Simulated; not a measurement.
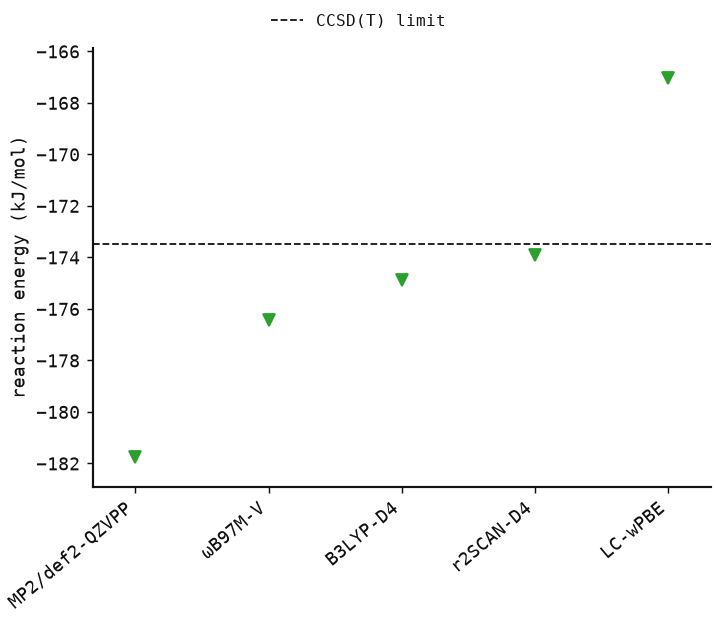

Electronic reaction energy of BSiH₃F₂ (B[SiH](F)F) + SiNH₅ (N[SiH3]) → BSiNH₆ (BN[SiH3]) + SiH₂F₂ (F[SiH2]F) (SMILES in brackets) at several levels (functionals in def2-TZVPP unless a basis is named), isolated molecules at PBE0-D4 triple-zeta geometries, minima by their frequencies, no zero-point or thermal terms. The line is frozen-core CCSD(T) at the basis limit (MP2 extrapolated from triple and quadruple zeta, plus CCSD(T) less MP2 in a smaller set). No dispersion term is added to LC-wPBE. The distance of MP2/def2-QZVPP to the limit includes basis error.

Which level comes closest to the line (CCSD(T) limit), and which misses most?

Answer. Closest r2SCAN-D4 (−173.9 kJ/mol), against −173.5 kJ/mol; farthest MP2/def2-QZVPP (−181.7 kJ/mol).

What do zero-point energy and temperature add?

Answer. Zero-point change 4.5 kJ/mol; at 298.15 K and 1 bar the CCSD(T) limit plus thermal terms gives an enthalpy of reaction of −172.4 and a free energy of −163.7 kJ/mol (harmonic PBE0-D4 modes, ideal gas).
